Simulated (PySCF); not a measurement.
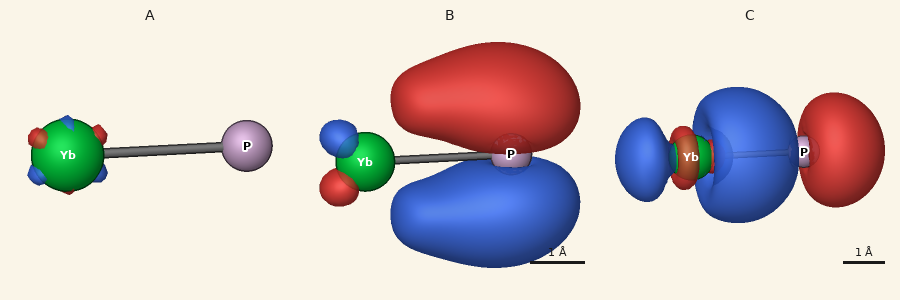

Figure 1: YbP (quartet). Three frontier β-spin orbitals, each drawn at the value that holds 80 % of its norm (blue and red are the two phases), in no order; of a degenerate pair one member is drawn.

These are results of PySCF, PBE0/x2c-SVPall, spin-free X2C-1e, Gaussian nucleus, at a bond length of 2.831 Å, not measurements.

Name the orbitals and rank them from lowest to highest energy.

Orbital A: π, occupied in this spin, −5.46 eV; almost wholly on Yb.
Orbital C: σ, occupied in this spin, −5.15 eV; shared between the atoms (Yb 50 %, P 50 %).
Orbital B: π, empty in this spin, −2.20 eV; mainly on P (75 %).
